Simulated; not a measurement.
**Molecular dynamics of BH3Cl (part 1 of 3)**

System: BH3Cl, multiplicity 2.
Method: UKS PBE-D4/def2-SVP.

It belongs to a series of runs on one base structure; here: dynamics from the highest image of the converged band. Figures and captions count atoms from 1; the log counts them from 0 in places.

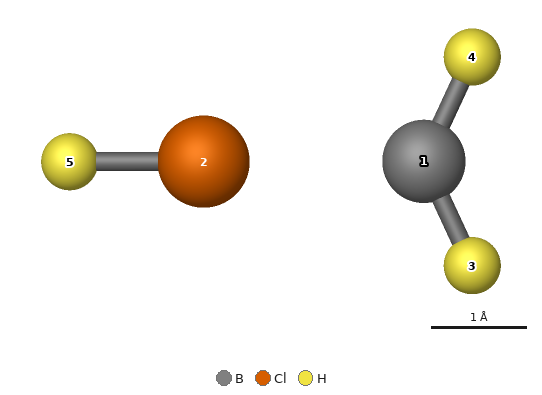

**Figure 1.** The starting structure (ball-and-stick view, seen on its broad side; atoms are numbered from 1 in the order of the input). Bond lengths as drawn: B–H 1.21 Å and Cl–H 1.41 Å.

**Input**
```yaml
crystal:
  periodic: [false, false, false]
  atoms:
    - { symbol: B, position_ang: [1.0e-06, 8.0e-06, -0.068289] }
    - { symbol: Cl, position_ang: [1.0e-06, 7.0e-06, 2.256525] }
    - { symbol: H, position_ang: [1.098229, -4.0e-06, -0.578616] }
    - { symbol: H, position_ang: [-1.098229, -4.0e-06, -0.578613] }
    - { symbol: H, position_ang: [-1.0e-06, -6.0e-06, 3.668992] }
magnetization:
  spin_polarized: true
  initial_magnetization: 1
basis:
  gaussian: { orbitals: def2-SVP }
hamiltonian:
  xc: pbe
  dispersion: d4
md:
  timestep: 0.5
  n_steps: 200
  ensemble: nve
  temperature: 100.0
  initial_velocities: maxwell_boltzmann
  seed: 2395
```

Launch command:
```bash
dft run input.yaml --threads 1 --pin off --max-ram 2048MiB --backend cpu --events-out ev --progress --plain --runs-dir out
```

**Log**
```
Engine: dft, aarch64-unknown-linux-gnu
Functional definition: PBE
  parameter kappa = 0.804
  parameter beta = 0.06672455060314922
  exchange = pbe_x(kappa = kappa, mu = beta*pi^2/3)
  correlation = pbe_c(beta = beta)
523 factors; their error is unknown
mean field evaluation 1: about -13232.2858 eV, gradient 9.8e0 eV
mean field evaluation 2: about -13231.8756 eV, gradient 1.2e1 eV
mean field evaluation 4: about -13233.1789 eV, gradient 5.8e-1 eV
mean field evaluation 8: about -13233.1813 eV, gradient 1.2e-2 eV
mean field evaluation 16: about -13233.1607 eV, gradient 4.8e-5 eV
mean field evaluation 32: about -13233.0176 eV, gradient 1.4e0 eV
mean field -13233.16069798 eV, -486.3096858923 hartree, gradient 2.5e-5 eV, S^2 0.756370; 3 other end points of the search recorded, 0 dependent functions left out
the calculation of the forces begins
reference -13233.16073051 eV, -486.3096870877 hartree; 13, 12 occupied and 34, 35 virtual orbitals, 523 factors
md step     0: t =     0.00 fs  T =   100.0 K  F+E_penalty+E_count = -13233.21190962 eV  E_kin = 0.038778 eV  conserved = -13233.17313162 eV  (106 SCF iters)
these checks for a lower state are left out or cut short: starts, cluster_reference, orbital_swaps, neighbouring_geometries, increment
523 factors; their error is unknown
mean field -13233.15990589 eV, -486.3096567837 hartree, gradient 1.2e-5 eV, S^2 0.756225; 0 other end points of the search recorded, 0 dependent functions left out
the calculation of the forces begins
reference -13233.15993832 eV, -486.3096579753 hartree; 13, 12 occupied and 34, 35 virtual orbitals, 523 factors
md step     1: t =     0.50 fs  T =    98.3 K  F+E_penalty+E_count = -13233.21122861 eV  E_kin = 0.038101 eV  conserved = -13233.17312765 eV  (32 SCF iters)
[... from here on the SCF iterations and repeated set-up lines of each step are left out, up to the last step ...]
md step     2: t =     1.00 fs  T =    93.6 K  F+E_penalty+E_count = -13233.20942613 eV  E_kin = 0.036313 eV  conserved = -13233.17311334 eV  (32 SCF iters)
md step     3: t =     1.50 fs  T =    86.8 K  F+E_penalty+E_count = -13233.20673457 eV  E_kin = 0.033644 eV  conserved = -13233.17309089 eV  (32 SCF iters)
md step     4: t =     2.00 fs  T =    78.5 K  F+E_penalty+E_count = -13233.20351397 eV  E_kin = 0.030450 eV  conserved = -13233.17306379 eV  (28 SCF iters)
md step     5: t =     2.50 fs  T =    70.0 K  F+E_penalty+E_count = -13233.20019552 eV  E_kin = 0.027159 eV  conserved = -13233.17303635 eV  (29 SCF iters)
md step     6: t =     3.00 fs  T =    62.4 K  F+E_penalty+E_count = -13233.19721340 eV  E_kin = 0.024200 eV  conserved = -13233.17301293 eV  (29 SCF iters)
md step     7: t =     3.50 fs  T =    56.6 K  F+E_penalty+E_count = -13233.19493635 eV  E_kin = 0.021939 eV  conserved = -13233.17299718 eV  (29 SCF iters)
md step     8: t =     4.00 fs  T =    53.2 K  F+E_penalty+E_count = -13233.19361017 eV  E_kin = 0.020619 eV  conserved = -13233.17299144 eV  (28 SCF iters)
md step     9: t =     4.50 fs  T =    52.4 K  F+E_penalty+E_count = -13233.19332145 eV  E_kin = 0.020325 eV  conserved = -13233.17299628 eV  (29 SCF iters)
md step    10: t =     5.00 fs  T =    54.1 K  F+E_penalty+E_count = -13233.19398988 eV  E_kin = 0.020980 eV  conserved = -13233.17301026 eV  (29 SCF iters)
md step    11: t =     5.50 fs  T =    57.7 K  F+E_penalty+E_count = -13233.19539181 eV  E_kin = 0.022362 eV  conserved = -13233.17303016 eV  (30 SCF iters)
md step    12: t =     6.00 fs  T =    62.3 K  F+E_penalty+E_count = -13233.19721184 eV  E_kin = 0.024160 eV  conserved = -13233.17305151 eV  (29 SCF iters)
md step    13: t =     6.50 fs  T =    67.2 K  F+E_penalty+E_count = -13233.19911319 eV  E_kin = 0.026044 eV  conserved = -13233.17306952 eV  (29 SCF iters)
md step    14: t =     7.00 fs  T =    71.5 K  F+E_penalty+E_count = -13233.20081273 eV  E_kin = 0.027733 eV  conserved = -13233.17308005 eV  (29 SCF iters)
md step    15: t =     7.50 fs  T =    74.9 K  F+E_penalty+E_count = -13233.20214500 eV  E_kin = 0.029064 eV  conserved = -13233.17308095 eV  (31 SCF iters)
md step    16: t =     8.00 fs  T =    77.4 K  F+E_penalty+E_count = -13233.20309903 eV  E_kin = 0.030027 eV  conserved = -13233.17307197 eV  (31 SCF iters)
md step    17: t =     8.50 fs  T =    79.3 K  F+E_penalty+E_count = -13233.20382068 eV  E_kin = 0.030765 eV  conserved = -13233.17305539 eV  (31 SCF iters)
md step    18: t =     9.00 fs  T =    81.3 K  F+E_penalty+E_count = -13233.20457720 eV  E_kin = 0.031542 eV  conserved = -13233.17303498 eV  (29 SCF iters)
md step    19: t =     9.50 fs  T =    84.3 K  F+E_penalty+E_count = -13233.20569468 eV  E_kin = 0.032679 eV  conserved = -13233.17301568 eV  (28 SCF iters)
md step    20: t =    10.00 fs  T =    88.9 K  F+E_penalty+E_count = -13233.20748292 eV  E_kin = 0.034481 eV  conserved = -13233.17300182 eV  (28 SCF iters)
md step    21: t =    10.50 fs  T =    95.9 K  F+E_penalty+E_count = -13233.21016922 eV  E_kin = 0.037173 eV  conserved = -13233.17299594 eV  (28 SCF iters)
md step    22: t =    11.00 fs  T =   105.4 K  F+E_penalty+E_count = -13233.21385830 eV  E_kin = 0.040860 eV  conserved = -13233.17299829 eV  (28 SCF iters)
md step    23: t =    11.50 fs  T =   117.4 K  F+E_penalty+E_count = -13233.21852799 eV  E_kin = 0.045521 eV  conserved = -13233.17300695 eV  (28 SCF iters)
md step    24: t =    12.00 fs  T =   131.6 K  F+E_penalty+E_count = -13233.22405882 eV  E_kin = 0.051040 eV  conserved = -13233.17301855 eV  (27 SCF iters)
md step    25: t =    12.50 fs  T =   147.7 K  F+E_penalty+E_count = -13233.23028603 eV  E_kin = 0.057257 eV  conserved = -13233.17302942 eV  (26 SCF iters)
md step    26: t =    13.00 fs  T =   165.1 K  F+E_penalty+E_count = -13233.23705652 eV  E_kin = 0.064020 eV  conserved = -13233.17303669 eV  (27 SCF iters)
md step    27: t =    13.50 fs  T =   183.7 K  F+E_penalty+E_count = -13233.24427382 eV  E_kin = 0.071235 eV  conserved = -13233.17303901 eV  (27 SCF iters)
md step    28: t =    14.00 fs  T =   203.4 K  F+E_penalty+E_count = -13233.25191937 eV  E_kin = 0.078882 eV  conserved = -13233.17303688 eV  (30 SCF iters)
md step    29: t =    14.50 fs  T =   224.4 K  F+E_penalty+E_count = -13233.26004610 eV  E_kin = 0.087014 eV  conserved = -13233.17303226 eV  (30 SCF iters)
md step    30: t =    15.00 fs  T =   246.8 K  F+E_penalty+E_count = -13233.26874819 eV  E_kin = 0.095720 eV  conserved = -13233.17302804 eV  (28 SCF iters)
md step    31: t =    15.50 fs  T =   271.0 K  F+E_penalty+E_count = -13233.27811605 eV  E_kin = 0.105089 eV  conserved = -13233.17302720 eV  (27 SCF iters)
md step    32: t =    16.00 fs  T =   297.0 K  F+E_penalty+E_count = -13233.28818899 eV  E_kin = 0.115157 eV  conserved = -13233.17303202 eV  (27 SCF iters)
md step    33: t =    16.50 fs  T =   324.6 K  F+E_penalty+E_count = -13233.29891816 eV  E_kin = 0.125874 eV  conserved = -13233.17304367 eV  (27 SCF iters)
md step    34: t =    17.00 fs  T =   353.5 K  F+E_penalty+E_count = -13233.31014990 eV  E_kin = 0.137089 eV  conserved = -13233.17306129 eV  (27 SCF iters)
md step    35: t =    17.50 fs  T =   383.1 K  F+E_penalty+E_count = -13233.32163718 eV  E_kin = 0.148555 eV  conserved = -13233.17308216 eV  (27 SCF iters, 3 dispersion substeps)
md step    36: t =    18.00 fs  T =   412.5 K  F+E_penalty+E_count = -13233.33308000 eV  E_kin = 0.159978 eV  conserved = -13233.17310212 eV  (27 SCF iters, 3 dispersion substeps)
md step    37: t =    18.50 fs  T =   441.2 K  F+E_penalty+E_count = -13233.34418888 eV  E_kin = 0.171073 eV  conserved = -13233.17311627 eV  (27 SCF iters, 3 dispersion substeps)
md step    38: t =    19.00 fs  T =   468.4 K  F+E_penalty+E_count = -13233.35475836 eV  E_kin = 0.181638 eV  conserved = -13233.17312045 eV  (27 SCF iters, 3 dispersion substeps)
md step    39: t =    19.50 fs  T =   494.1 K  F+E_penalty+E_count = -13233.36472984 eV  E_kin = 0.191617 eV  conserved = -13233.17311265 eV  (27 SCF iters, 3 dispersion substeps)
md step    40: t =    20.00 fs  T =   518.7 K  F+E_penalty+E_count = -13233.37422171 eV  E_kin = 0.201127 eV  conserved = -13233.17309435 eV  (26 SCF iters, 3 dispersion substeps)
md step    41: t =    20.50 fs  T =   542.7 K  F+E_penalty+E_count = -13233.38350908 eV  E_kin = 0.210439 eV  conserved = -13233.17307037 eV  (26 SCF iters, 3 dispersion substeps)
md step    42: t =    21.00 fs  T =   567.1 K  F+E_penalty+E_count = -13233.39295112 eV  E_kin = 0.219903 eV  conserved = -13233.17304808 eV  (27 SCF iters, 3 dispersion substeps)
md step    43: t =    21.50 fs  T =   592.7 K  F+E_penalty+E_count = -13233.40288179 eV  E_kin = 0.229846 eV  conserved = -13233.17303545 eV  (26 SCF iters, 3 dispersion substeps)
md step    44: t =    22.00 fs  T =   620.1 K  F+E_penalty+E_count = -13233.41349568 eV  E_kin = 0.240458 eV  conserved = -13233.17303800 eV  (28 SCF iters, 3 dispersion substeps)
md step    45: t =    22.50 fs  T =   649.1 K  F+E_penalty+E_count = -13233.42476894 eV  E_kin = 0.251712 eV  conserved = -13233.17305712 eV  (28 SCF iters, 3 dispersion substeps)
md step    46: t =    23.00 fs  T =   679.1 K  F+E_penalty+E_count = -13233.43644217 eV  E_kin = 0.263353 eV  conserved = -13233.17308956 eV  (28 SCF iters, 3 dispersion substeps)
md step    47: t =    23.50 fs  T =   709.0 K  F+E_penalty+E_count = -13233.44807168 eV  E_kin = 0.274943 eV  conserved = -13233.17312844 eV  (28 SCF iters, 3 dispersion substeps)
md step    48: t =    24.00 fs  T =   737.4 K  F+E_penalty+E_count = -13233.45913289 eV  E_kin = 0.285967 eV  conserved = -13233.17316598 eV  (28 SCF iters, 3 dispersion substeps)
md step    49: t =    24.50 fs  T =   763.2 K  F+E_penalty+E_count = -13233.46914197 eV  E_kin = 0.295947 eV  conserved = -13233.17319460 eV  (28 SCF iters, 3 dispersion substeps)
md step    50: t =    25.00 fs  T =   785.4 K  F+E_penalty+E_count = -13233.47776759 eV  E_kin = 0.304558 eV  conserved = -13233.17320920 eV  (28 SCF iters, 3 dispersion substeps)
md step    51: t =    25.50 fs  T =   803.8 K  F+E_penalty+E_count = -13233.48490686 eV  E_kin = 0.311699 eV  conserved = -13233.17320757 eV  (28 SCF iters, 3 dispersion substeps)
md step    52: t =    26.00 fs  T =   818.8 K  F+E_penalty+E_count = -13233.49071571 eV  E_kin = 0.317525 eV  conserved = -13233.17319041 eV  (28 SCF iters, 3 dispersion substeps)
md step    53: t =    26.50 fs  T =   831.5 K  F+E_penalty+E_count = -13233.49559413 eV  E_kin = 0.322433 eV  conserved = -13233.17316080 eV  (28 SCF iters, 3 dispersion substeps)
md step    54: t =    27.00 fs  T =   843.3 K  F+E_penalty+E_count = -13233.50013348 eV  E_kin = 0.327010 eV  conserved = -13233.17312350 eV  (28 SCF iters, 3 dispersion substeps)
md step    55: t =    27.50 fs  T =   856.0 K  F+E_penalty+E_count = -13233.50503653 eV  E_kin = 0.331952 eV  conserved = -13233.17308429 eV  (28 SCF iters, 3 dispersion substeps)
md step    56: t =    28.00 fs  T =   871.6 K  F+E_penalty+E_count = -13233.51102170 eV  E_kin = 0.337972 eV  conserved = -13233.17304922 eV  (28 SCF iters, 3 dispersion substeps)
md step    57: t =    28.50 fs  T =   891.5 K  F+E_penalty+E_count = -13233.51872274 eV  E_kin = 0.345699 eV  conserved = -13233.17302395 eV  (28 SCF iters, 3 dispersion substeps)
md step    58: t =    29.00 fs  T =   917.0 K  F+E_penalty+E_count = -13233.52859498 eV  E_kin = 0.355582 eV  conserved = -13233.17301311 eV  (28 SCF iters, 3 dispersion substeps)
md step    59: t =    29.50 fs  T =   948.5 K  F+E_penalty+E_count = -13233.54083908 eV  E_kin = 0.367820 eV  conserved = -13233.17301958 eV  (28 SCF iters, 3 dispersion substeps)
md step    60: t =    30.00 fs  T =   985.9 K  F+E_penalty+E_count = -13233.55535333 eV  E_kin = 0.382309 eV  conserved = -13233.17304385 eV  (28 SCF iters, 3 dispersion substeps)
md step    61: t =    30.50 fs  T =  1028.0 K  F+E_penalty+E_count = -13233.57172442 eV  E_kin = 0.398641 eV  conserved = -13233.17308358 eV  (28 SCF iters, 3 dispersion substeps)
md step    62: t =    31.00 fs  T =  1073.1 K  F+E_penalty+E_count = -13233.58926473 eV  E_kin = 0.416131 eV  conserved = -13233.17313326 eV  (28 SCF iters, 3 dispersion substeps)
md step    63: t =    31.50 fs  T =  1119.0 K  F+E_penalty+E_count = -13233.60710007 eV  E_kin = 0.433916 eV  conserved = -13233.17318440 eV  (28 SCF iters, 3 dispersion substeps)
md step    64: t =    32.00 fs  T =  1163.2 K  F+E_penalty+E_count = -13233.62430421 eV  E_kin = 0.451078 eV  conserved = -13233.17322667 eV  (28 SCF iters, 3 dispersion substeps)
md step    65: t =    32.50 fs  T =  1203.8 K  F+E_penalty+E_count = -13233.64006208 eV  E_kin = 0.466812 eV  conserved = -13233.17325042 eV  (28 SCF iters, 3 dispersion substeps)
md step    66: t =    33.00 fs  T =  1239.3 K  F+E_penalty+E_count = -13233.65382524 eV  E_kin = 0.480576 eV  conserved = -13233.17324925 eV  (28 SCF iters, 3 dispersion substeps)
md step    67: t =    33.50 fs  T =  1269.3 K  F+E_penalty+E_count = -13233.66541455 eV  E_kin = 0.492191 eV  conserved = -13233.17322392 eV  (28 SCF iters, 3 dispersion substeps)
md step    68: t =    34.00 fs  T =  1294.1 K  F+E_penalty+E_count = -13233.67502313 eV  E_kin = 0.501840 eV  conserved = -13233.17318292 eV  (28 SCF iters, 3 dispersion substeps)
md step    69: t =    34.50 fs  T =  1315.1 K  F+E_penalty+E_count = -13233.68310229 eV  E_kin = 0.509961 eV  conserved = -13233.17314153 eV  (27 SCF iters, 3 dispersion substeps)
md step    70: t =    35.00 fs  T =  1333.3 K  F+E_penalty+E_count = -13233.69015090 eV  E_kin = 0.517034 eV  conserved = -13233.17311645 eV  (27 SCF iters, 3 dispersion substeps)
md step    71: t =    35.50 fs  T =  1349.6 K  F+E_penalty+E_count = -13233.69648221 eV  E_kin = 0.523363 eV  conserved = -13233.17311929 eV  (27 SCF iters, 3 dispersion substeps)
md step    72: t =    36.00 fs  T =  1363.9 K  F+E_penalty+E_count = -13233.70206152 eV  E_kin = 0.528909 eV  conserved = -13233.17315203 eV  (27 SCF iters, 3 dispersion substeps)
md step    73: t =    36.50 fs  T =  1375.2 K  F+E_penalty+E_count = -13233.70648140 eV  E_kin = 0.533275 eV  conserved = -13233.17320601 eV  (27 SCF iters, 3 dispersion substeps)
md step    74: t =    37.00 fs  T =  1381.8 K  F+E_penalty+E_count = -13233.70908777 eV  E_kin = 0.535823 eV  conserved = -13233.17326517 eV  (27 SCF iters, 3 dispersion substeps)
md step    75: t =    37.50 fs  T =  1382.0 K  F+E_penalty+E_count = -13233.70920672 eV  E_kin = 0.535894 eV  conserved = -13233.17331281 eV  (27 SCF iters, 3 dispersion substeps)
md step    76: t =    38.00 fs  T =  1374.6 K  F+E_penalty+E_count = -13233.70637980 eV  E_kin = 0.533043 eV  conserved = -13233.17333691 eV  (27 SCF iters, 3 dispersion substeps)
md step    77: t =    38.50 fs  T =  1359.5 K  F+E_penalty+E_count = -13233.70052983 eV  E_kin = 0.527198 eV  conserved = -13233.17333205 eV  (27 SCF iters, 3 dispersion substeps)
md step    78: t =    39.00 fs  T =  1337.7 K  F+E_penalty+E_count = -13233.69202417 eV  E_kin = 0.518724 eV  conserved = -13233.17330026 eV  (27 SCF iters, 3 dispersion substeps)
md step    79: t =    39.50 fs  T =  1311.0 K  F+E_penalty+E_count = -13233.68163114 eV  E_kin = 0.508382 eV  conserved = -13233.17324869 eV  (25 SCF iters, 3 dispersion substeps)
md step    80: t =    40.00 fs  T =  1282.2 K  F+E_penalty+E_count = -13233.67039684 eV  E_kin = 0.497210 eV  conserved = -13233.17318715 eV  (25 SCF iters, 3 dispersion substeps)
md step    81: t =    40.50 fs  T =  1254.2 K  F+E_penalty+E_count = -13233.65947883 eV  E_kin = 0.486352 eV  conserved = -13233.17312640 eV  (25 SCF iters, 3 dispersion substeps)
md step    82: t =    41.00 fs  T =  1229.8 K  F+E_penalty+E_count = -13233.64996594 eV  E_kin = 0.476889 eV  conserved = -13233.17307694 eV  (25 SCF iters, 3 dispersion substeps)
md step    83: t =    41.50 fs  T =  1211.1 K  F+E_penalty+E_count = -13233.64270599 eV  E_kin = 0.469658 eV  conserved = -13233.17304777 eV  (25 SCF iters, 3 dispersion substeps)
md step    84: t =    42.00 fs  T =  1199.4 K  F+E_penalty+E_count = -13233.63816123 eV  E_kin = 0.465116 eV  conserved = -13233.17304491 eV  (25 SCF iters, 3 dispersion substeps)
md step    85: t =    42.50 fs  T =  1194.6 K  F+E_penalty+E_count = -13233.63631479 eV  E_kin = 0.463245 eV  conserved = -13233.17306962 eV  (25 SCF iters, 3 dispersion substeps)
md step    86: t =    43.00 fs  T =  1195.4 K  F+E_penalty+E_count = -13233.63665466 eV  E_kin = 0.463538 eV  conserved = -13233.17311685 eV  (27 SCF iters, 3 dispersion substeps)
md step    87: t =    43.50 fs  T =  1199.3 K  F+E_penalty+E_count = -13233.63825692 eV  E_kin = 0.465082 eV  conserved = -13233.17317516 eV  (27 SCF iters, 3 dispersion substeps)
md step    88: t =    44.00 fs  T =  1203.6 K  F+E_penalty+E_count = -13233.63997181 eV  E_kin = 0.466744 eV  conserved = -13233.17322827 eV  (27 SCF iters, 3 dispersion substeps)
md step    89: t =    44.50 fs  T =  1205.4 K  F+E_penalty+E_count = -13233.64068895 eV  E_kin = 0.467431 eV  conserved = -13233.17325795 eV  (27 SCF iters, 3 dispersion substeps)
md step    90: t =    45.00 fs  T =  1202.7 K  F+E_penalty+E_count = -13233.63962802 eV  E_kin = 0.466378 eV  conserved = -13233.17325042 eV  (27 SCF iters, 3 dispersion substeps)
md step    91: t =    45.50 fs  T =  1194.9 K  F+E_penalty+E_count = -13233.63656883 eV  E_kin = 0.463367 eV  conserved = -13233.17320146 eV  (27 SCF iters, 3 dispersion substeps)
```

Time and hardware: the PBE-D4/def2-SVP dynamics run behind this (5 atoms in its input) took 4.3 min of wall time on one thread of Arm Neoverse V1, with a peak memory of 0.1 GiB. The host was shared, so the time is rough. The program was a development build.
